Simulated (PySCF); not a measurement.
# C5H16BN: NMR shifts and electronic excitations in gas and solvents

Aim: compute the NMR shifts and electronic excitations of C5H16BN (`[BH3-][N+](C)(C)CCC`), and see what a dielectric continuum does where one was used.

The runs use PySCF 2.14.0, with density-fitted response routines of our own; the level of theory stands in each step. All values are computed, except where a source is named. Atoms count from 0, in the outputs and in this text.

## Step 1: Starting geometry

23 atoms, charge 0, multiplicity 1; geometry from: GFN2-xTB.

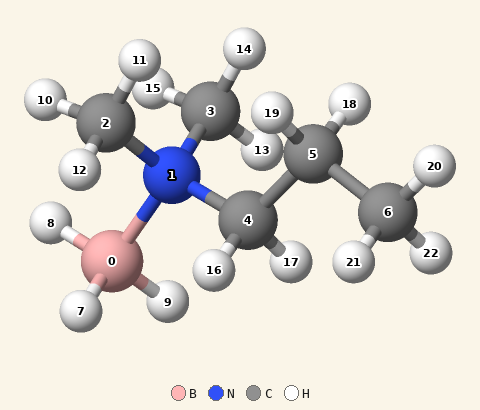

The starting geometry (boron pink, nitrogen blue, carbon grey, hydrogen white), atoms numbered.

## Step 2: Geometry optimisation at PBE0-D3(BJ)/def2-SVP

Job settings and geometry (Å):

```
{"job": {"xc": "PBE0", "basis": "def2-SVP", "d3": "d3bj", "grid": 1, "kind": "geom"}, "charge": 0, "multiplicity": 1}
B     -1.825053     0.715559    -1.262660
N     -0.893082     0.138406    -0.021401
C     -1.368849    -1.194991     0.331548
C     -1.046049     1.029904     1.123521
C      0.497834     0.103215    -0.490584
C      1.550488    -0.401930     0.498074
C      2.929154    -0.368252    -0.152425
H     -1.683289    -0.042236    -2.172011
H     -2.946390     0.732905    -0.857401
H     -1.416624     1.807397    -1.512257
H     -2.437243    -1.146526     0.529782
H     -0.860296    -1.587077     1.216311
H     -1.210762    -1.867760    -0.508074
H     -0.647451     2.010133     0.872805
H     -0.537714     0.643356     2.010907
H     -2.105452     1.142000     1.343134
H      0.516819    -0.522353    -1.385414
H      0.755389     1.117827    -0.801326
H      1.569653     0.223119     1.392782
H      1.331742    -1.427041     0.802767
H      3.687377    -0.726303     0.539579
H      2.948356    -0.997966    -1.038581
H      3.186688     0.645599    -0.448998
```

The log of the run:

```text
step   0  E = -279.21924371  max force = 0.013633
step   1  E = -279.22227001  max force = 0.002602
step   2  E = -279.22231257  max force = 0.000988
step   3  E = -279.22231987  max force = 0.000360
optimisation converged
```

It took 2.3 min on 1 thread, shared host.

The steps of the relaxation:

```tsv
step	energy from step 0 (eV)	largest force component (eV/Å)
0	0.0000	0.7010
1	-0.0823	0.1338
2	-0.0835	0.0508
3	-0.0837	0.0185
```

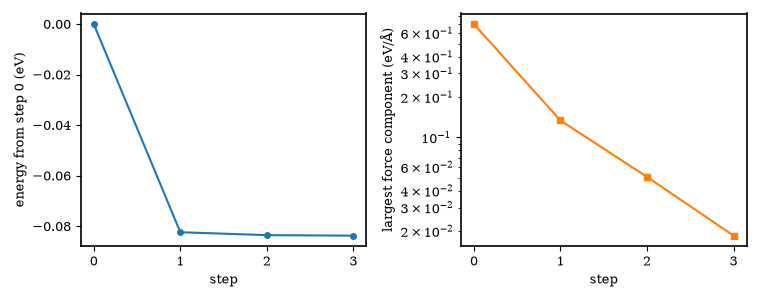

Energy and force, step by step.

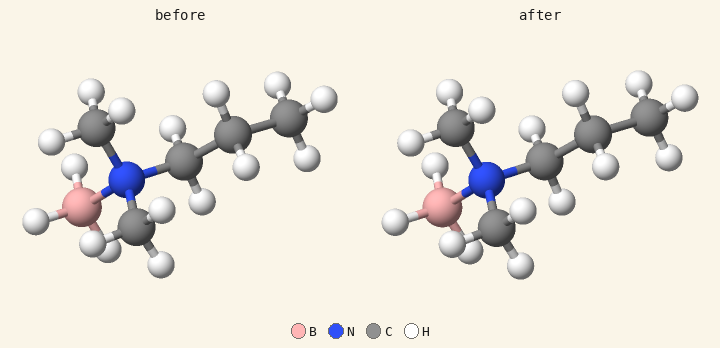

Before and after, at one scale.

Distances of close pairs at the start and the end, largest changes first:

```tsv
bond	before (Å)	after (Å)	change (Å)
B0–H9	1.192	1.226	+0.034
B0–H7	1.192	1.226	+0.034
B0–H8	1.192	1.226	+0.034
N1–C4	1.468	1.486	+0.018
C6–H22	1.087	1.101	+0.014
C6–H21	1.087	1.101	+0.014
B0–N1	1.656	1.642	-0.014
N1–C2	1.459	1.472	+0.013
```

The end geometry stands in the next job.

```tsv
at the end point	value
point group (found at 0.08 Å tolerance)	Cs
rotational constants (GHz, main isotopes)	4.201, 1.451, 1.421
dipole moment (D)	5.36
```

## Step 3: NMR shieldings: PBE0/pcSseg-1 in cyclohexane

Job settings and geometry (Å):

```
{"job": {"kind": "nmr", "xc": "PBE0", "basis": "pcSseg-1", "solvent": "cyclohexane", "pop": true}, "charge": 0, "multiplicity": 1}
B     -1.875540     0.848298    -1.292211
N     -0.954476     0.279773    -0.057266
C     -1.432203    -1.067659     0.293719
C     -1.116155     1.182131     1.094563
C      0.455639     0.248403    -0.525806
C      1.502192    -0.245824     0.459700
C      2.888834    -0.221120    -0.166879
H     -1.716882     0.061220    -2.218677
H     -3.026844     0.861258    -0.870405
H     -1.447783     1.969927    -1.541719
H     -2.506714    -1.008848     0.505144
H     -0.902990    -1.466292     1.172410
H     -1.284543    -1.731198    -0.567101
H     -0.735476     2.174512     0.823469
H     -0.584108     0.803146     1.980193
H     -2.186479     1.270710     1.316420
H      0.457847    -0.371445    -1.434526
H      0.687316     1.272585    -0.853470
H      1.502355     0.378834     1.367871
H      1.269755    -1.272427     0.786921
H      3.652090    -0.579926     0.538646
H      2.934990    -0.860287    -1.062528
H      3.171232     0.797882    -0.474693
```

With the program's defaults for keys left out, this is: GIAO PBE0/pcSseg-1 NMR shielding, non-relativistic, IEF-PCM cyclohexane.

The log of the run:

```text
coarse grid: 17504 points
cycle   1  E = -279.2696803433  dE =  3.650e-01  |g| = 4.609e-01  |ddm| = 3.811e+00
cycle   2  E = -279.2703019166  dE = -6.216e-04  |g| = 5.032e-01  |ddm| = 8.503e-01
cycle   3  E = -279.3305146719  dE = -6.021e-02  |g| = 7.053e-02  |ddm| = 3.729e-01
cycle   4  E = -279.3314270447  dE = -9.124e-04  |g| = 3.105e-02  |ddm| = 8.201e-02
cycle   5  E = -279.3316553530  dE = -2.283e-04  |g| = 4.426e-03  |ddm| = 2.884e-02
cycle   6  E = -279.3316596273  dE = -4.274e-06  |g| = 1.697e-03  |ddm| = 4.983e-03
final grid: 164192 points
cycle   7  E = -279.3732862646  dE = -7.348e-05  |g| = 1.087e-02  |ddm| = 4.033e-02
cycle   8  E = -279.3732801823  dE =  6.082e-06  |g| = 1.192e-02  |ddm| = 1.885e-02
cycle   9  E = -279.3733174590  dE = -3.728e-05  |g| = 6.210e-04  |ddm| = 9.980e-03
cycle  10  E = -279.3733175346  dE = -7.560e-08  |g| = 2.872e-04  |ddm| = 7.281e-04
cycle  11  E = -279.3733175509  dE = -1.624e-08  |g| = 6.972e-05  |ddm| = 1.970e-04
cycle  12  E = -279.3733175518  dE = -9.356e-10  |g| = 2.365e-05  |ddm| = 7.446e-05
converged SCF energy = -279.3733175518

GIAO shielding tensors (ppm)
atom      isotropic    diamagn.    paramagn.     s11        s22        s33       span
  0 B      111.288     190.222     -78.934     89.390     93.515    150.961     61.571
  1 N      206.426     320.558    -114.132    187.776    213.382    218.121     30.345
  2 C      135.744     250.275    -114.531    107.429    118.181    181.621     74.192
  3 C      135.752     249.763    -114.012    107.571    118.132    181.551     73.980
  4 C      118.443     252.209    -133.767     88.250    103.235    163.842     75.592
  5 C      166.869     249.732     -82.863    159.933    169.578    171.096     11.163
  6 C      171.895     244.568     -72.673    163.489    164.962    187.233     23.744
  7 H       29.263      31.587      -2.324     26.243     26.833     34.712      8.469
  8 H       29.290      31.829      -2.538     26.564     26.651     34.656      8.093
  9 H       29.261      31.631      -2.370     26.245     26.831     34.707      8.462
 10 H       28.598      30.883      -2.285     24.750     26.595     34.449      9.699
 11 H       28.983      32.276      -3.293     24.377     27.961     34.611     10.234
 12 H       28.985      31.678      -2.693     25.742     26.034     35.178      9.435
 13 H       28.983      31.316      -2.333     25.745     26.026     35.178      9.433
 14 H       28.985      31.984      -2.999     24.378     27.967     34.611     10.233
 15 H       28.598      30.580      -1.982     24.748     26.598     34.449      9.701
 16 H       28.649      34.666      -6.017     23.586     30.137     32.223      8.636
 17 H       28.641      34.636      -5.995     23.572     30.143     32.207      8.636
 18 H       29.969      32.729      -2.761     24.219     31.210     34.477     10.258
 19 H       29.970      32.918      -2.947     24.218     31.218     34.476     10.258
 20 H       30.005      26.914       3.091     25.233     27.174     37.607     12.374
 21 H       30.458      28.706       1.752     25.858     28.593     36.924     11.066
 22 H       30.453      28.544       1.909     25.855     28.575     36.928     11.072
```

It took 90 s on 1 thread, shared host.

The references, computed at this level on geometries of the same kind, shield at (ppm): 1H TMS 31.26, 13C TMS 184.8, 15N NH3 266.9, 11B BF3·OEt2 101.0. Their shielding less the atom's gives the shift. The references are single molecules in the same continuum, so shifts against H2O, NH3, PH3, H3PO4 or CFCl3 are not on the usual liquid scales and can be off by tens of ppm. Atoms listed in one row are averaged.

```tsv
atoms	environment	σ (ppm)	δ (ppm)
C4	sp3 CH2 bonded to N	118.4	66.4
C2, C3	methyl carbon bonded to N	135.7	49.1
C5	sp3 CH2	166.9	18.0
C6	methyl carbon	171.9	12.9
H16, H17	hydrogen on an sp3 CH2 bonded to N	28.64	2.61
H10, H11, H12, H13, H14, H15	hydrogen on a methyl carbon bonded to N	28.86	2.40
H7, H8, H9	hydrogen on a boron bonded to N	29.27	1.99
H18, H19	hydrogen on an sp3 CH2	29.97	1.29
H20, H21, H22	hydrogen on a methyl carbon	30.31	0.95
B0	boron bonded to N, 3 H	111.3	-10.3
N1	donor nitrogen of a Lewis adduct	206.4	60.5
```

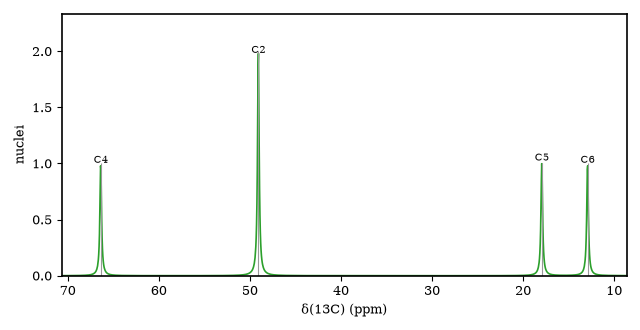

13C lines at the computed shifts, without couplings. Lines are broadened to a width of 0.21 ppm (Lorentzian).

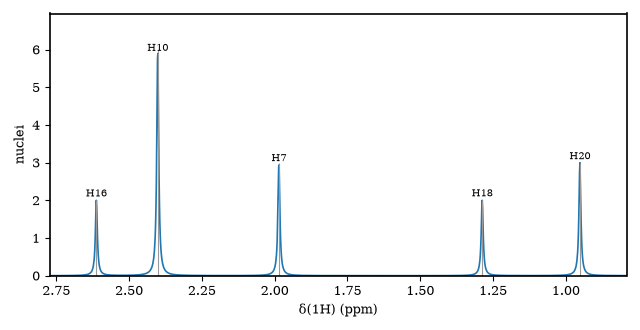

1H lines at the computed shifts, without couplings. Lines are broadened to a width of 0.01 ppm (Lorentzian).

The run also stored atomic charges by several schemes (e):

```tsv
atoms	Mulliken	IAO	Hirshfeld	ESP fit
B0	-0.07	-0.38	-0.10	-0.22
N1	-0.67	-0.01	0.05	0.29
C2, C3	-0.09	-0.30	-0.05	-0.43
C4	-0.03	-0.15	0.00	-0.18
C5	-0.29	-0.26	-0.07	0.24
C6	-0.28	-0.41	-0.11	-0.47
```

Mulliken charges:

B0 -0.07; N1 -0.67; C2 -0.09; C3 -0.09; C4 -0.03; C5 -0.29; C6 -0.28; H7 -0.09; H8 -0.09; H9 -0.09; H10 0.15; H11 0.13; H12 0.15; H13 0.15; H14 0.13; H15 0.15; H16 0.15; H17 0.15; H18 0.13; H19 0.13; H20 0.13; H21 0.12; H22 0.12

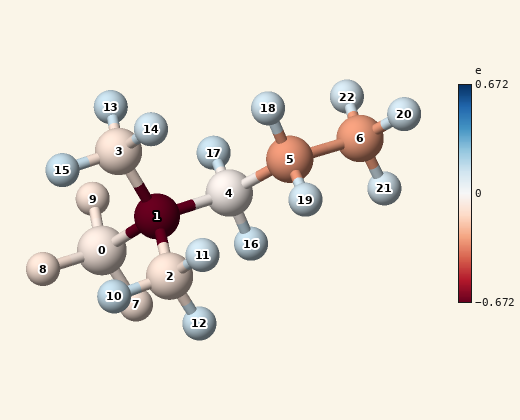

Mulliken charges, as colours on the atoms.

Mayer bond orders: B0–N1 0.62, N1–C2 0.90, N1–C3 0.90, N1–C4 0.87, C4–C5 1.02, C5–C6 1.07.

## Step 4: Nuclear shieldings: PBE0/pcSseg-1 in dimethylsulfoxide

Same as in step 3 but for these lines:

```diff
@@ -1,2 +1,2 @@
-{"job": {"kind": "nmr", "xc": "PBE0", "basis": "pcSseg-1", "solvent": "cyclohexane", "pop": true}, "charge": 0, "multiplicity": 1}
+{"job": {"kind": "nmr", "xc": "PBE0", "basis": "pcSseg-1", "solvent": "dimethylsulfoxide", "pop": false}, "charge": 0, "multiplicity": 1}
 B     -1.875540     0.848298    -1.292211
```

With the program's defaults for keys left out, this is: GIAO PBE0/pcSseg-1 NMR shielding, non-relativistic, IEF-PCM dimethylsulfoxide.

The log of the run:

```text
coarse grid: 17504 points
cycle   1  E = -279.2800027707  dE =  3.550e-01  |g| = 4.535e-01  |ddm| = 3.811e+00
cycle   2  E = -279.2802317532  dE = -2.290e-04  |g| = 4.978e-01  |ddm| = 7.982e-01
cycle   3  E = -279.3385855176  dE = -5.835e-02  |g| = 6.987e-02  |ddm| = 3.505e-01
cycle   4  E = -279.3394983379  dE = -9.128e-04  |g| = 2.944e-02  |ddm| = 7.756e-02
cycle   5  E = -279.3397036440  dE = -2.053e-04  |g| = 4.377e-03  |ddm| = 2.741e-02
cycle   6  E = -279.3397078761  dE = -4.232e-06  |g| = 1.571e-03  |ddm| = 4.608e-03
final grid: 164192 points
cycle   7  E = -279.3812754072  dE = -7.384e-05  |g| = 1.068e-02  |ddm| = 3.983e-02
cycle   8  E = -279.3812706379  dE =  4.769e-06  |g| = 1.155e-02  |ddm| = 1.828e-02
cycle   9  E = -279.3813055723  dE = -3.493e-05  |g| = 5.339e-04  |ddm| = 9.431e-03
cycle  10  E = -279.3813056266  dE = -5.427e-08  |g| = 2.684e-04  |ddm| = 6.254e-04
cycle  11  E = -279.3813056412  dE = -1.459e-08  |g| = 6.794e-05  |ddm| = 1.920e-04
cycle  12  E = -279.3813056421  dE = -8.820e-10  |g| = 2.187e-05  |ddm| = 7.068e-05
converged SCF energy = -279.3813056421

GIAO shielding tensors (ppm)
atom      isotropic    diamagn.    paramagn.     s11        s22        s33       span
  0 B      112.302     190.468     -78.166     90.830     94.769    151.306     60.476
  1 N      207.191     319.903    -112.712    188.526    213.680    219.367     30.841
  2 C      136.060     250.177    -114.117    107.828    118.426    181.926     74.098
  3 C      136.076     249.637    -113.561    107.976    118.386    181.866     73.891
  4 C      118.586     252.490    -133.905     88.170    103.648    163.939     75.769
  5 C      167.216     249.297     -82.082    159.727    170.211    171.709     11.982
  6 C      172.285     244.844     -72.560    163.824    165.249    187.780     23.956
  7 H       29.498      32.014      -2.516     26.588     27.134     34.773      8.185
  8 H       29.523      32.278      -2.755     26.903     26.955     34.712      7.809
  9 H       29.495      32.069      -2.573     26.589     27.131     34.767      8.178
 10 H       28.654      30.823      -2.169     24.771     26.615     34.575      9.804
 11 H       28.669      31.885      -3.216     24.035     27.651     34.320     10.285
 12 H       28.968      31.626      -2.658     25.713     25.989     35.202      9.489
 13 H       28.965      31.252      -2.288     25.715     25.979     35.201      9.486
 14 H       28.673      31.585      -2.911     24.038     27.660     34.322     10.284
 15 H       28.653      30.513      -1.860     24.767     26.618     34.574      9.807
 16 H       28.659      34.658      -5.999     23.571     30.124     32.283      8.713
 17 H       28.652      34.616      -5.964     23.557     30.131     32.268      8.711
 18 H       29.794      32.480      -2.686     23.946     31.038     34.398     10.451
 19 H       29.793      32.667      -2.875     23.941     31.042     34.394     10.453
 20 H       29.983      26.904       3.079     25.202     27.130     37.618     12.416
 21 H       30.460      28.754       1.706     25.840     28.620     36.919     11.079
 22 H       30.456      28.584       1.872     25.840     28.604     36.924     11.084
```

Wall time 82 s (1 thread, shared host).

Key values: δ C4 66.9, C2 49.4, C5 18.3, C6 13.2, H16 2.58, H10 2.48 ppm (means over like atoms).

[end of part 1 of 2]
